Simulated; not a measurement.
C$_{10}$H$_{6}$CrF$_{12}$O$_{6}$ (trans-Cr(H2O)2(hfac)2) (quintet)

Input

```
crystal:
  periodic: [false, false, false]
  atoms:
    - {symbol: Cr, position_ang: [-0.113553, 0.105821, -0.021409]}
    - {symbol: O, position_ang: [0.134109, -0.517656, 2.320210]}
    - {symbol: H, position_ang: [0.167327, 0.263994, 2.904471]}
    - {symbol: H, position_ang: [1.075136, -0.766252, 2.210571]}
    - {symbol: O, position_ang: [0.425882, -0.126712, -2.376430]}
    - {symbol: H, position_ang: [-0.378024, -0.113567, -2.930895]}
    - {symbol: H, position_ang: [0.642747, -1.079140, -2.304704]}
    - {symbol: O, position_ang: [1.877506, 0.035263, 0.169420]}
    - {symbol: C, position_ang: [2.672412, 1.025789, 0.028572]}
    - {symbol: C, position_ang: [4.154596, 0.634119, 0.146507]}
    - {symbol: F, position_ang: [4.476661, -0.276291, -0.792524]}
    - {symbol: F, position_ang: [4.381590, 0.079618, 1.359921]}
    - {symbol: F, position_ang: [4.984062, 1.690024, 0.010686]}
    - {symbol: C, position_ang: [2.328215, 2.369313, -0.180482]}
    - {symbol: C, position_ang: [0.983612, 2.796236, -0.243875]}
    - {symbol: C, position_ang: [0.740774, 4.309595, -0.424966]}
    - {symbol: F, position_ang: [-0.562698, 4.606054, -0.418715]}
    - {symbol: F, position_ang: [1.272200, 4.728907, -1.597302]}
    - {symbol: F, position_ang: [1.344648, 5.006730, 0.567402]}
    - {symbol: O, position_ang: [-0.059480, 2.074254, -0.166402]}
    - {symbol: H, position_ang: [3.127943, 3.113888, -0.270647]}
    - {symbol: O, position_ang: [-2.073005, 0.144310, 0.161215]}
    - {symbol: C, position_ang: [-2.843416, -0.864997, 0.269456]}
    - {symbol: C, position_ang: [-4.322793, -0.488137, 0.470198]}
    - {symbol: F, position_ang: [-4.771996, 0.203410, -0.597897]}
    - {symbol: F, position_ang: [-4.462116, 0.289336, 1.561632]}
    - {symbol: F, position_ang: [-5.112433, -1.573429, 0.626537]}
    - {symbol: C, position_ang: [-2.483813, -2.226483, 0.211398]}
    - {symbol: C, position_ang: [-1.163075, -2.633903, -0.042160]}
    - {symbol: C, position_ang: [-0.844098, -4.134516, -0.154919]}
    - {symbol: F, position_ang: [0.113063, -4.478841, 0.728335]}
    - {symbol: F, position_ang: [-0.382123, -4.408682, -1.397461]}
    - {symbol: F, position_ang: [-1.923396, -4.913540, 0.068010]}
    - {symbol: O, position_ang: [-0.145930, -1.887075, -0.234565]}
    - {symbol: H, position_ang: [-3.260576, -2.987420, 0.340815]}
basis:
  gaussian: {orbitals: def2-TZVP, fitting: {mean_field: def2-universal-jkfit}, initial_orbitals: start.molden}
magnetization: {spin_polarized: true, initial_magnetization: 4}
hamiltonian: {xc: pbe0, dispersion: d4}
scf: {omitted_lower_state_checks: [starts]}
output: {orbitals: {seedname: orbitals}}
```

Command:

```sh
dft run in.yaml --threads 2 --pin off --events-out ev --progress --plain --max-ram 32768MiB --backend cuda --devices 0, --max-vram 18GiB
```

Geometry: PBE-D4/def2-SVP.

The calculation used UKS PBE0-D4/def2-TZVP.

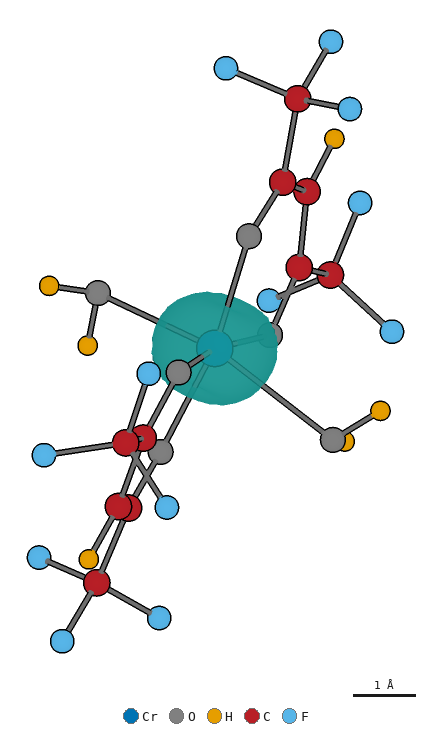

Figure 1. Isosurface of the spin density (α minus β) at +0.2 e/Å³ (teal), seen at an oblique angle.

Question: Where is the unpaired spin?

Answer: The unpaired spin (4 electrons) lies mostly on Cr1 (about 3.6), in electrons by Hirshfeld's partition.

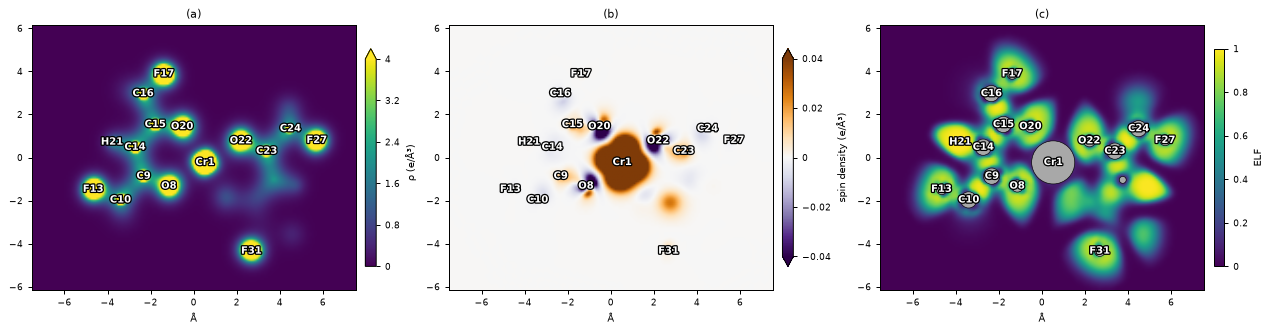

Figure 2. (a) total electron density; (b) spin density; (c) ELF on the plane of atoms C9, C14 and C15. Grey discs cover the atomic cores in the ELF map.

Question: What does the map show?

Answer: The section cuts through Cr, O, C, F and H sites.
C–O (1.27 Å): ρ at the midpoint is about 2.9 e/Å³; the ELF peaks at about 0.85 between the atoms; a short, strongly polar bond.
C–F (1.34 Å): the density is about 2.4 e/Å³ at the midpoint, with its minimum of 1.9 e/Å³ about 0.5 Å from C; the ELF peaks at about 0.85 between the atoms, as expected for a shared but strongly polarised pair.
C–C (1.40 Å): ρ at the midpoint is about 2.1 e/Å³; the ELF peaks at about 0.95 between the atoms, as expected for localised, covalent bonding.
Cr–O (1.97 Å): the density is about 0.57 e/Å³ at the midpoint; the ELF peaks at about 0.90 in the valence shell of O, 0.6 Å from its nucleus, and is about 0.15 at the midpoint.
C–C (1.54 Å): ρ is about 1.8 e/Å³ halfway; the ELF peaks at about 1 between the atoms; localised, covalent bonding.
The ELF also peaks beside F31, F13, F27 and F17, away from the bonds: non-bonding electrons, paired or unpaired.

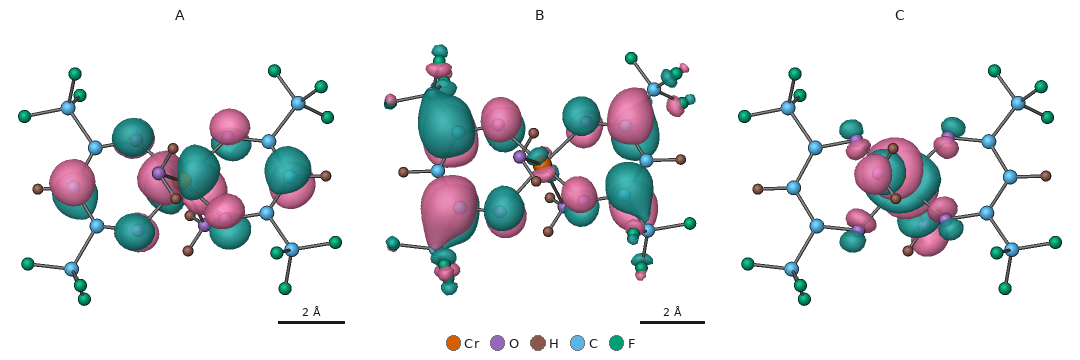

Figure 3. Three frontier orbitals at ±0.08 Å⁻³ᐟ² (teal and pink are the two phases), in no order.

Question: Which picture is the HOMO−1, the HOMO and the LUMO? All are α orbitals.

Answer: A is the HOMO−1 (α) (−6.63 eV). By Hirshfeld shares it lies mainly on Cr1 (about 65 %). C is the HOMO (α) (−5.95 eV). By Hirshfeld shares it lies mainly on Cr1 (about 80 %), O5 (about 5 %) and O2 (about 5 %). B is the LUMO (α) (−2.97 eV). It lies mainly on C23 (about 15 %), C29 (about 15 %), O22 (about 10 %), O34 (about 10 %), C15 (about 10 %) and C9 (about 10 %).

Question: What is the gap between the highest occupied and lowest empty α orbitals?

Answer: 2.98 eV between the orbital energies.

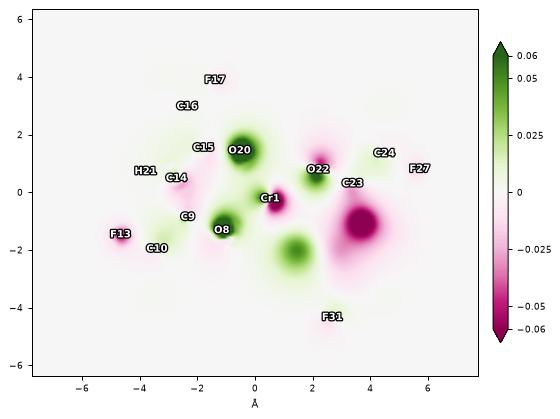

Figure 4. The HOMO (β) on the plane of atoms C9, C14 and C15 (values in Å⁻³ᐟ²; the overall sign is arbitrary).

Question: What is the character of this orbital?

Answer: Its weight (Hirshfeld) is mainly on C14 (about 35 %), O8 (about 15 %), O20 (about 15 %), C9 (about 10 %) and C15 (about 10 %). Its energy is −7.97 eV.

Timing: the PBE0-D4/def2-TZVP single point behind this (35 atoms in its input) took 20 s of wall time on one NVIDIA H100 GPU, with 2 threads of AMD EPYC 7R13. The host and GPU were shared, and the program was a development build.
